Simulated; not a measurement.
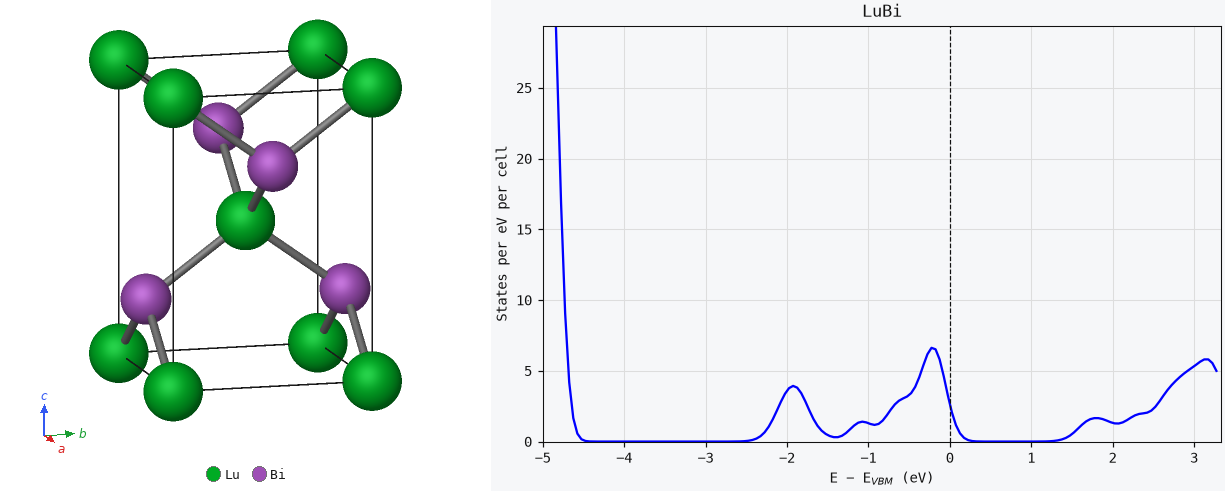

Density of states, beside the structure. Energies are counted from the top of the valence band. The curve is built from the levels of the k mesh with Gaussians 0.3 eV wide, which also blur the band edges.

This input was run:

```
crystal:
  lattice:
    - [0.0, 3.4623562627, 3.4623562627]
    - [3.5489151693, 0.0, 3.4623562627]
    - [3.5489151693, 3.4623562627, 0.0]
  atoms:
    - { symbol: Lu, position: [0.0, 0.0, 0.0] }
    - { symbol: Bi, position: [0.25, 0.25, 0.25] }
kpoints:
  mp_grid: { grid: [6, 6, 6] }
  band_path:
    path:
      - [0.0, 0.0, 0.0]
      - [-0.5, -0.5, 0.0]
      - [-0.375, -0.375, 0.25]
      - [-0.375, 0.0, 0.375]
      - [0.0, 0.0, 0.5]
      - [-0.5, -0.25, 0.25]
    npoints: 1
hamiltonian:
  xc: pbe
scf:
  occupations: { method: fermi_dirac, width: 0.02 }
  n_extra_bands: 4
output:
  forces: true
  stress: true
  eigenvalues: true
```

### Is there a gap at the Fermi level, and how wide?

There is a gap; over the k points computed it is 1.43 eV (direct among those points).

### Where is the tallest peak of the filled states in the window?

Within the window shown, the tallest peak of the filled states lies 0.2 eV under the valence-band top, at about 6.6 states per eV and cell.

### How wide is the upper valence band?

The upper group of valence states starts about 2.4 eV under the valence-band top, with a gap beneath it; it holds about 6 electrons a cell.

Spin-orbit coupling is left out, which matters for Bi and Lu.

The PBE single point behind this (2 atoms in its input) took 8.9 s of wall time on 2 threads (processor not recorded). The program was a development build.
